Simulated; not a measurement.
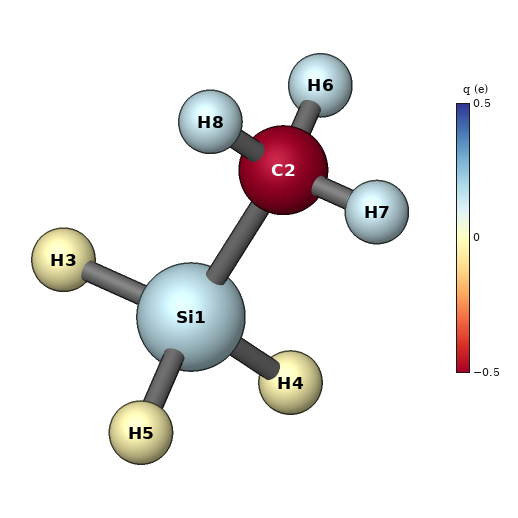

Atoms are coloured by their Mulliken charges. The geometry was computed by an optimisation with PBE0-D4/def2-TZVP. Method: RKS PBE0-D4/def2-TZVP.

Give the Mulliken charges atom by atom.

| atom | value (e) |
| --- | --- |
| Si1 | 0.16 |
| C2 | −0.50 |
| H3 | −0.03 |
| H4 | −0.03 |
| H5 | −0.03 |
| H6 | 0.14 |
| H7 | 0.14 |
| H8 | 0.14 |

Mulliken values depend strongly on the basis set and can even reverse the polarity of a bond.

Timing: the PBE0-D4/def2-TZVP vibrational analysis behind this (8 atoms in its input) took 13 s (wall time) on 8 threads of Arm Neoverse V2. The host was shared with other jobs. The program was a development build.
